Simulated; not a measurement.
## BPH$_{3}$Cl$_{2}$F: geometry relaxation

- system: BPH$_{3}$Cl$_{2}$F
- method: RKS PBE/6-31G*

The input holds or restrains some coordinates. It belongs to a series of runs on one base structure; here: pulled along the bonds that form and break, towards end A. Figures and captions count atoms from 1; the log counts them from 0 in places.

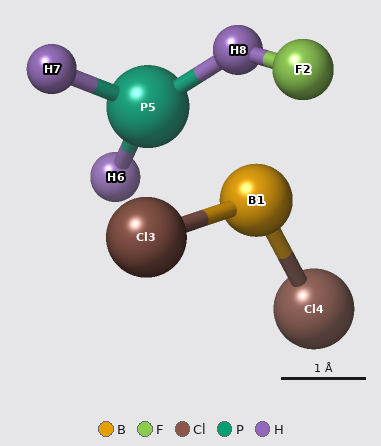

The starting structure (ball-and-stick view, seen at a tilt; atoms are numbered from 1 in the order of the input). Bond lengths as drawn: B–Cl 1.86 Å, F–H 1.07 Å and H–P 1.41 to 1.42 Å.

## Key numbers

```tsv
quantity	value
outcome	converged under the restraints of the input
total energy	−37759.2184 eV
mean-field energy	−37759.2184 eV
largest force (length of the vector) at the end, held atoms and coordinates included	0.753 eV/Å
hardware	2 threads of Arm Neoverse V1, 24 GiB of memory available, shared host
wall time	20 s (CPU time 37 s)
peak memory	0.15 GiB
```

## The input
```yaml
crystal:
  periodic: [false, false, false]
  atoms:
    - { symbol: B, position_ang: [0.0, 0.0, 0.0] }
    - { symbol: F, position_ang: [0.0, 0.0, 1.67] }
    - { symbol: Cl, position_ang: [1.6108, 0.0, -0.93] }
    - { symbol: Cl, position_ang: [-1.6108, 0.0, -0.93] }
    - { symbol: P, position_ang: [0.0924, -2.0952, 0.6969] }
    - { symbol: H, position_ang: [-0.6759, -2.9172, -0.1694] }
    - { symbol: H, position_ang: [1.442, -2.5368, 0.6936] }
    - { symbol: H, position_ang: [0.047, -1.0662, 1.6663] }
basis:
  gaussian: { orbitals: "6-31G*" }
hamiltonian:
  xc: pbe
relax:
  f_tol: 0.15
  max_steps: 25
  restrain:
    - { distance: [0, 4], at: 3.11, k: 30.0 }
    - { distance: [7, 1], at: 2.12, k: 30.0 }
    - { distance: [0, 1], at: 1.32, k: 30.0 }
    - { distance: [7, 4], at: 1.42, k: 30.0 }
output:
  orbitals: {}
```

Launched with:
```bash
dft run input.yaml --threads 2 --pin off --max-ram 3072MiB --backend cpu --events-out ev --progress --plain --runs-dir out
```

## The program's output
```
The last accepted step is kept in [file] (removed where the run ends without a failure and the disk answers)
Engine: dft, aarch64-unknown-linux-gnu
Functional definition: PBE
  parameter kappa = 0.804
  parameter beta = 0.06672455060314922
  exchange = pbe_x(kappa = kappa, mu = beta*pi^2/3)
  correlation = pbe_c(beta = beta)
1069 factors; their error is unknown
mean field evaluation 1: about -37753.9669 eV, gradient 2.4e1 eV
mean field evaluation 2: about -37751.9124 eV, gradient 4.1e1 eV
mean field evaluation 4: about -37755.2751 eV, gradient 1.1e0 eV
mean field evaluation 8: about -37755.2808 eV, gradient 7.5e-2 eV
mean field evaluation 16: about -37755.2300 eV, gradient 5.5e-5 eV
mean field -37755.22997555 eV, -1387.4791101876 hartree, gradient 5.5e-5 eV, S^2 0.000000; 0 other end points of the search recorded, 0 dependent functions left out
the calculation of the forces begins
reference -37755.23000495 eV, -1387.4791112679 hartree; 33, 33 occupied and 60, 60 virtual orbitals, 1069 factors
relax step   1: F+E_penalty+E_count = -37755.22997555 eV  Δ(F+E_penalty+E_count) = +0.000e0 eV  max|allowed force component| = 6.708e0 eV/Å  E_restraint = 30.61264095 eV  max|allowed force component, restraints' pulls added| = 3.826e1 eV/Å  Δτ_max = 0.0000 Å  (26 SCF iters, accepted)
  distance B 0 - P 4 = 2.2100 Å
  distance H 7 - F 1 = 1.0672 Å
  distance B 0 - F 1 = 1.6700 Å
  distance H 7 - P 4 = 1.4144 Å
these checks for a lower state are left out or cut short: starts, cluster_reference, orbital_swaps, neighbouring_geometries, increment
1069 factors; their error is unknown
mean field -37756.05426852 eV, -1387.5094023954 hartree, gradient 1.6e-5 eV, S^2 0.000000; 0 other end points of the search recorded, 0 dependent functions left out
the calculation of the forces begins
reference -37756.05429823 eV, -1387.5094034873 hartree; 33, 33 occupied and 60, 60 virtual orbitals, 1069 factors
relax step   2: F+E_penalty+E_count = -37756.05426852 eV  Δ(F+E_penalty+E_count) = -8.243e-1 eV  max|allowed force component| = 3.412e0 eV/Å  E_restraint = 14.24935145 eV  max|allowed force component, restraints' pulls added| = 2.495e1 eV/Å  Δτ_max = 0.1994 Å  (34 SCF iters, accepted)
  distance B 0 - P 4 = 2.5309 Å
  distance H 7 - F 1 = 1.3806 Å
  distance B 0 - F 1 = 1.5801 Å
  distance H 7 - P 4 = 1.4346 Å
these checks for a lower state are left out or cut short: starts, cluster_reference, orbital_swaps, neighbouring_geometries, increment
1069 factors; their error is unknown
mean field evaluation 32: about -37756.8843 eV, gradient 1.9e-5 eV
mean field -37756.88432334 eV, -1387.5399063475 hartree, gradient 1.9e-5 eV, S^2 0.000000; 0 other end points of the search recorded, 0 dependent functions left out
the calculation of the forces begins
reference -37756.88435353 eV, -1387.5399074567 hartree; 33, 33 occupied and 60, 60 virtual orbitals, 1069 factors
relax step   3: F+E_penalty+E_count = -37756.88432334 eV  Δ(F+E_penalty+E_count) = -8.301e-1 eV  max|allowed force component| = 3.034e0 eV/Å  E_restraint = 4.67672382 eV  max|allowed force component, restraints' pulls added| = 1.386e1 eV/Å  Δτ_max = 0.1949 Å  (34 SCF iters, accepted)
  distance B 0 - P 4 = 2.7617 Å
  distance H 7 - F 1 = 1.7043 Å
  distance B 0 - F 1 = 1.4523 Å
  distance H 7 - P 4 = 1.4058 Å
these checks for a lower state are left out or cut short: starts, cluster_reference, orbital_swaps, neighbouring_geometries, increment
1069 factors; their error is unknown
mean field -37757.82482274 eV, -1387.5744690628 hartree, gradient 1.2e-5 eV, S^2 0.000000; 0 other end points of the search recorded, 0 dependent functions left out
the calculation of the forces begins
reference -37757.82485259 eV, -1387.5744701598 hartree; 33, 33 occupied and 60, 60 virtual orbitals, 1069 factors
relax step   4: F+E_penalty+E_count = -37757.82482274 eV  Δ(F+E_penalty+E_count) = -9.405e-1 eV  max|allowed force component| = 2.315e0 eV/Å  E_restraint = 0.37370243 eV  max|allowed force component, restraints' pulls added| = 5.900e0 eV/Å  Δτ_max = 0.1949 Å  (34 SCF iters, accepted)
  distance B 0 - P 4 = 3.0031 Å
  distance H 7 - F 1 = 2.0059 Å
  distance B 0 - F 1 = 1.3202 Å
  distance H 7 - P 4 = 1.3982 Å
these checks for a lower state are left out or cut short: starts, cluster_reference, orbital_swaps, neighbouring_geometries, increment
1069 factors; their error is unknown
mean field -37758.75982633 eV, -1387.6088298110 hartree, gradient 8.1e-6 eV, S^2 0.000000; 0 other end points of the search recorded, 0 dependent functions left out
the calculation of the forces begins
reference -37758.75985581 eV, -1387.6088308944 hartree; 33, 33 occupied and 60, 60 virtual orbitals, 1069 factors
relax step   5: F+E_penalty+E_count = -37758.75982633 eV  Δ(F+E_penalty+E_count) = -9.350e-1 eV  max|allowed force component| = 1.576e0 eV/Å  E_restraint = 0.15771235 eV  max|allowed force component, restraints' pulls added| = 3.571e0 eV/Å  Δτ_max = 0.2000 Å  (33 SCF iters, accepted)
  distance B 0 - P 4 = 3.0358 Å
  distance H 7 - F 1 = 2.0498 Å
  distance B 0 - F 1 = 1.3284 Å
  distance H 7 - P 4 = 1.4240 Å
these checks for a lower state are left out or cut short: starts, cluster_reference, orbital_swaps, neighbouring_geometries, increment
1069 factors; their error is unknown
mean field -37759.08039983 eV, -1387.6206106698 hartree, gradient 2.5e-5 eV, S^2 0.000000; 0 other end points of the search recorded, 0 dependent functions left out
the calculation of the forces begins
reference -37759.08042931 eV, -1387.6206117530 hartree; 33, 33 occupied and 60, 60 virtual orbitals, 1069 factors
relax step   6: F+E_penalty+E_count = -37759.08039983 eV  Δ(F+E_penalty+E_count) = -3.206e-1 eV  max|allowed force component| = 1.775e0 eV/Å  E_restraint = 0.04478843 eV  max|allowed force component, restraints' pulls added| = 2.510e0 eV/Å  Δτ_max = 0.1949 Å  (27 SCF iters, accepted)
  distance B 0 - P 4 = 3.1548 Å
  distance H 7 - F 1 = 2.1259 Å
  distance B 0 - F 1 = 1.3179 Å
  distance H 7 - P 4 = 1.4506 Å
these checks for a lower state are left out or cut short: starts, cluster_reference, orbital_swaps, neighbouring_geometries, increment
1069 factors; their error is unknown
mean field -37759.16219821 eV, -1387.6236167050 hartree, gradient 2.0e-5 eV, S^2 0.000000; 0 other end points of the search recorded, 0 dependent functions left out
the calculation of the forces begins
reference -37759.16222736 eV, -1387.6236177762 hartree; 33, 33 occupied and 60, 60 virtual orbitals, 1069 factors
relax step   7: F+E_penalty+E_count = -37759.16219821 eV  Δ(F+E_penalty+E_count) = -8.180e-2 eV  max|allowed force component| = 1.063e0 eV/Å  E_restraint = 0.01808006 eV  max|allowed force component, restraints' pulls added| = 1.468e0 eV/Å  Δτ_max = 0.1867 Å  (28 SCF iters, accepted)
  distance B 0 - P 4 = 3.1393 Å
  distance H 7 - F 1 = 2.1246 Å
  distance B 0 - F 1 = 1.3381 Å
  distance H 7 - P 4 = 1.4189 Å
these checks for a lower state are left out or cut short: starts, cluster_reference, orbital_swaps, neighbouring_geometries, increment
1069 factors; their error is unknown
mean field evaluation 64: about -37759.2115 eV, gradient 3.4e0 eV
mean field -37759.21839273 eV, -1387.6256818155 hartree, gradient 2.4e-5 eV, S^2 0.000000; 0 other end points of the search recorded, 0 dependent functions left out
the calculation of the forces begins
reference -37759.21842183 eV, -1387.6256828847 hartree; 33, 33 occupied and 60, 60 virtual orbitals, 1069 factors
relax step   8: F+E_penalty+E_count = -37759.21839273 eV  Δ(F+E_penalty+E_count) = -5.619e-2 eV  max|allowed force component| = 7.047e-1 eV/Å  E_restraint = 0.00892748 eV  max|allowed force component, restraints' pulls added| = 4.437e-2 eV/Å  Δτ_max = 0.0753 Å  (29 SCF iters, accepted)
```

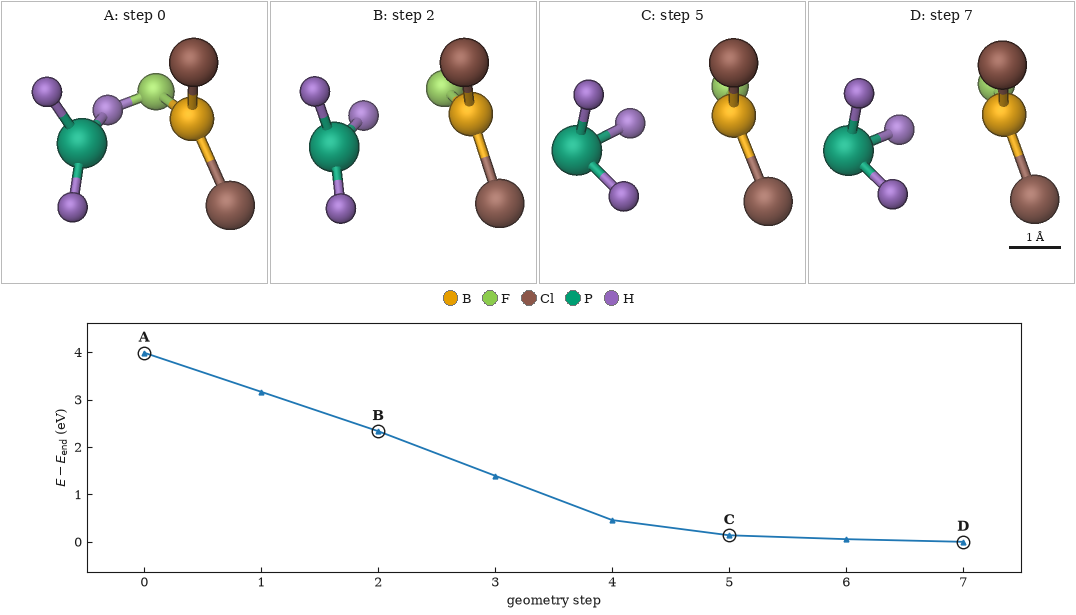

Frames of the restrained relaxation (ball-and-stick view, seen on its broad side) above the curves, on which the letters mark them (the first geometry is step 0 here and step 1 in the log).

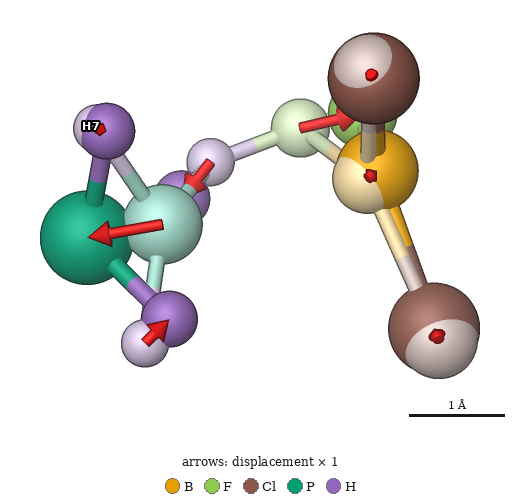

Start (faint) and end (solid) with the displacements as red arrows, at true length (ball-and-stick view, seen on its broad side). The two geometries are laid on each other by the best rigid fit. The energy falls by 3.988 eV in 7 geometry steps. The largest force component goes from 6.7 to 0.7 eV/Å. The atom that moves furthest after the best rigid fit is P5 (0.81 Å). By element the largest moves are P 0.81 Å, F 0.70 Å, H 0.51 Å, Cl 0.17 Å, B 0.14 Å. Among the contacts that change: F2–H8 1.067 → 2.123 Å, B1–F2 1.670 → 1.327 Å, B1–Cl3 1.860 → 1.763 Å, B1–Cl4 1.860 → 1.767 Å. Bonds break: F2–H8 (1.07 → 2.12 Å). Among the angles that change: H6–P5–H8 145.3° → 95.1°, H6–P5–H7 109.4° → 93.8°, H7–P5–H8 105.0° → 93.8°. (Atoms are counted from 1 in the order of the input.)

```
  distance B 0 - P 4 = 3.1331 Å
  distance H 7 - F 1 = 2.1233 Å
  distance B 0 - F 1 = 1.3268 Å
  distance H 7 - P 4 = 1.4216 Å
1069 factors; their error is unknown
mean field -37759.21839273 eV, -1387.6256818155 hartree, gradient 2.4e-5 eV, S^2 0.000000; 1 other end points of the search recorded, 0 dependent functions left out
the calculation of the forces begins
reference -37759.21842183 eV, -1387.6256828847 hartree; 33, 33 occupied and 60, 60 virtual orbitals, 1069 factors
Total energy: -37759.21842183 eV, -1387.6256828847 hartree
Atom 0 at     0.014613     0.136614     0.029616 Å, force    -0.073473     0.610923    -0.433955 eV/Å
Atom 1 at     0.059175     0.582096     1.278647 Å, force     0.024056     0.178822     0.187029 eV/Å
Atom 2 at     1.511910     0.037857    -0.895221 Å, force     0.018707    -0.016312    -0.031468 eV/Å
Atom 3 at    -1.553489     0.020298    -0.776177 Å, force     0.015177    -0.008886     0.014117 eV/Å
Atom 4 at     0.114891    -2.814521     1.077097 Å, force     0.072983    -0.704724     0.202954 eV/Å
Atom 5 at    -0.500986    -2.603928    -0.194367 Å, force     0.009105     0.021583    -0.030360 eV/Å
Atom 6 at     1.421994    -2.464135     0.609578 Å, force    -0.023069    -0.020038     0.022593 eV/Å
Atom 7 at    -0.162608    -1.509682     1.568226 Å, force    -0.043485    -0.061367     0.069092 eV/Å
Dipole moment:     0.052653     0.027915    -0.035386 e Å
```

## Trajectory as extended XYZ (Å, eV, eV/Å), 8 frames, from step=1 to step=8
```
8
Properties=species:S:1:pos:R:3:forces:R:3 step=1 energy=-37755.22998
B     0.0000    0.0000    0.0000    0.3313  -4.5680  -0.5999
F     0.0000    0.0000    1.6700    0.0656   6.7083  -0.2666
Cl    1.6108    0.0000   -0.9300   -0.7560   1.6772   0.6003
Cl   -1.6108    0.0000   -0.9300    1.0067   1.1517   0.9898
P     0.0924   -2.0952    0.6969    0.3490  -3.0179  -3.0462
H    -0.6759   -2.9172   -0.1694    0.1208  -0.2953   0.2895
H     1.4420   -2.5368    0.6936   -0.0885  -0.3236  -0.4787
H     0.0470   -1.0662    1.6663   -1.0289  -1.3324   2.5117
8
Properties=species:S:1:pos:R:3:forces:R:3 step=2 energy=-37756.05427
B    -0.0018    0.1326    0.0067    0.3114  -3.4122   1.0973
F    -0.0026    0.1809    1.5860    0.0054   3.0716  -2.5968
Cl    1.6021    0.0257   -0.9226   -1.1208   1.4161   0.7169
Cl   -1.6013    0.0183   -0.9186    1.1714   1.0515   0.9597
P     0.0965   -2.2838    0.7529    0.7573  -0.3705   0.2812
H    -0.6827   -2.9403   -0.1785   -0.4253  -0.3737  -0.1997
H     1.4579   -2.5532    0.6855    0.3414  -0.5790  -0.4759
H     0.0373   -1.1955    1.6859   -1.0407  -0.8039   0.2173
8
Properties=species:S:1:pos:R:3:forces:R:3 step=3 energy=-37756.88432
B    -0.0036    0.2344    0.0296    0.2641  -2.2378   1.0885
F    -0.0043    0.3430    1.4779   -0.0422   1.8085  -3.0342
Cl    1.5861    0.0399   -0.9124   -1.2591   1.1954   0.7839
Cl   -1.5861    0.0293   -0.9066    1.2120   0.9216   0.9317
P     0.1096   -2.4147    0.8020    0.5253  -0.9590   1.8052
H    -0.6894   -2.9417   -0.1830   -0.4853   0.1894  -0.5586
H     1.4669   -2.5607    0.6795    0.7364  -0.4089  -0.6606
H     0.0263   -1.3451    1.7104   -0.9512  -0.5093  -0.3559
8
Properties=species:S:1:pos:R:3:forces:R:3 step=4 energy=-37757.82482
B    -0.0042    0.3091    0.0406    0.1776  -1.6510  -1.6949
F    -0.0036    0.4888    1.3485   -0.0241   1.1697  -0.0409
Cl    1.5621    0.0654   -0.8978   -1.0692   0.8764   0.6854
Cl   -1.5642    0.0496   -0.8895    0.9748   0.7197   0.7427
P     0.1228   -2.5694    0.8871    0.1746  -2.3149   1.9919
H    -0.6978   -2.9182   -0.2006    0.1007   0.9584  -0.3103
H     1.4891   -2.5644    0.6586    0.3919   0.0357  -0.7977
H     0.0013   -1.4764    1.7505   -0.7264   0.2060  -0.5762
8
Properties=species:S:1:pos:R:3:forces:R:3 step=5 energy=-37758.75983
B    -0.0101    0.1586    0.0652    0.0898   0.2911  -1.5760
F    -0.0104    0.5748    1.3267    0.0066   0.2825  -0.2038
Cl    1.5585    0.0897   -0.8929   -1.1291   0.1210   0.7949
Cl   -1.5802    0.0782   -0.8781    1.0585   0.0548   0.7918
P     0.1086   -2.7222    1.0154   -0.0616  -1.5665   1.1798
H    -0.6304   -2.7890   -0.2194    0.4197   0.8498   0.1732
H     1.4568   -2.5560    0.6334    0.0993   0.0371  -0.5571
H     0.0126   -1.4496    1.6473   -0.4833  -0.0697  -0.6028
8
Properties=species:S:1:pos:R:3:forces:R:3 step=6 energy=-37759.08040
B    -0.0086    0.1220    0.0724    0.0207   0.6977  -1.7755
F    -0.0070    0.6293    1.2887    0.0229   0.0983   0.3186
Cl    1.5485    0.0553   -0.8719   -0.9037  -0.0777   0.6494
Cl   -1.5735    0.0400   -0.8503    0.8458  -0.0886   0.6158
P     0.1102   -2.8506    1.1225    0.1351   0.3739  -1.0120
H    -0.5502   -2.6124   -0.2001    0.4477  -0.1587   1.0271
H     1.4208   -2.5211    0.5675   -0.4050  -0.3170   0.2121
H    -0.0347   -1.4779    1.5685   -0.1633  -0.5279  -0.0355
8
Properties=species:S:1:pos:R:3:forces:R:3 step=7 energy=-37759.16220
B     0.0364    0.1465    0.0230   -0.3126   0.7944   0.6564
F     0.0637    0.5813    1.2882    0.0214   0.0925  -0.0716
Cl    1.4971    0.0722   -0.8774    1.0631  -0.0444  -0.5570
Cl   -1.4933   -0.0054   -0.7791   -0.7991  -0.0443  -0.3195
P     0.1418   -2.8039    1.0903   -0.0557  -0.9591   0.6179
H    -0.5280   -2.6421   -0.1353   -0.2335  -0.0455  -0.4794
H     1.4051   -2.4553    0.5423    0.1609   0.1932   0.0237
H    -0.2173   -1.5089    1.5455    0.1554   0.0131   0.1294
8
Properties=species:S:1:pos:R:3:forces:R:3 step=8 energy=-37759.21839
B     0.0146    0.1366    0.0296   -0.0735   0.6109  -0.4340
F     0.0592    0.5821    1.2786    0.0241   0.1788   0.1870
Cl    1.5119    0.0379   -0.8952    0.0187  -0.0163  -0.0315
Cl   -1.5535    0.0203   -0.7762    0.0152  -0.0089   0.0141
P     0.1149   -2.8145    1.0771    0.0730  -0.7047   0.2030
H    -0.5010   -2.6039   -0.1944    0.0091   0.0216  -0.0304
H     1.4220   -2.4641    0.6096   -0.0231  -0.0200   0.0226
H    -0.1626   -1.5097    1.5682   -0.0435  -0.0614   0.0691
```

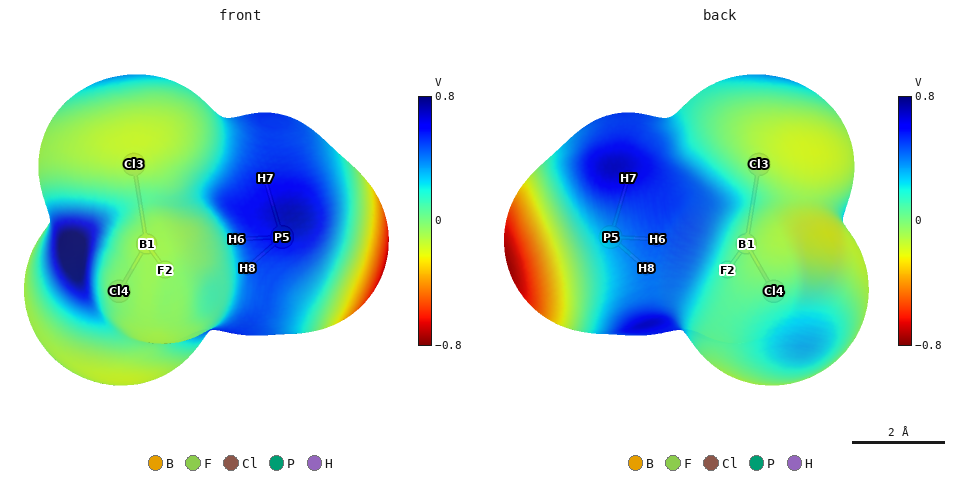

The electrostatic potential painted on the density surface at 0.001 e/bohr³, seen at a tilt and from behind; red is negative and blue positive.

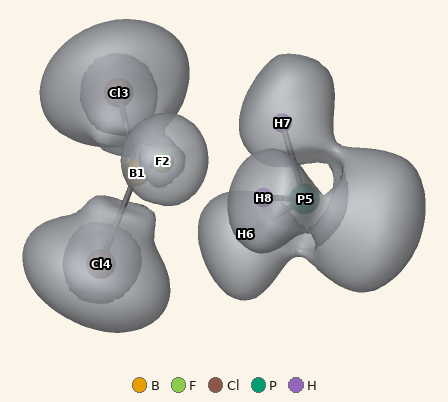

Isosurface of the ELF at 0.75 (grey), seen at a tilt. Core shells and regions of very low density are left out.

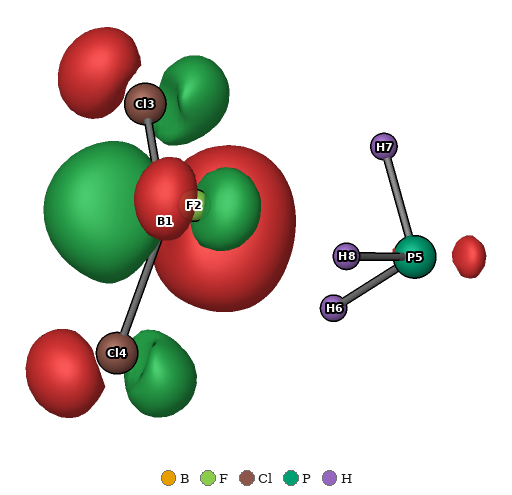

The LUMO at ±0.15 Å⁻³ᐟ² (green and red are the two phases), seen at a tilt. By Hirshfeld shares it lies mainly on B1 (45 %), Cl3 (15 %), Cl4 (15 %) and F2 (10 %). Its energy is −2.04 eV.
